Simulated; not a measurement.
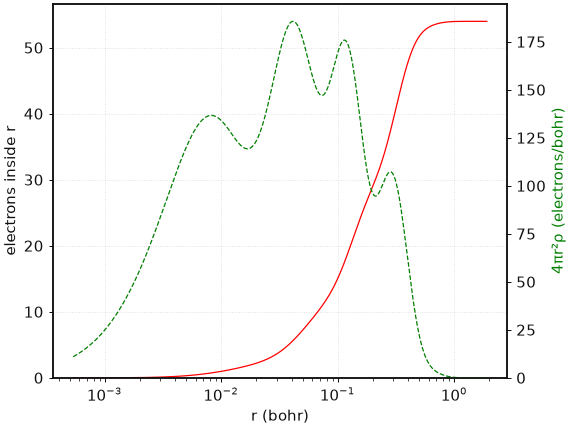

The plutonium ion Pu⁴⁰⁺; electrons: [Kr] 4d10 4f7 5d1 (high spin). The calculation used the in-house radial solver at this level: scalar-relativistic Kohn-Sham, PBE, spin-polarised, spherical densities, point nucleus.

The plot shows the number of electrons inside radius r (solid) and the radial density 4πr²ρ (dashed).

Read the plot.

The count levels off at 54 electrons. Half of them lie within 0.179 bohr, 90 % within 0.413 bohr and 99 % within 0.664 bohr. The radial density has minima at 0.0168, 0.0732 and 0.210 bohr, where the count stands at 1.8, 10.9 and 30.1; these part the shells that the density resolves.

Time and hardware: the run behind this took 0.22 s (wall time) on one thread (processor not recorded).
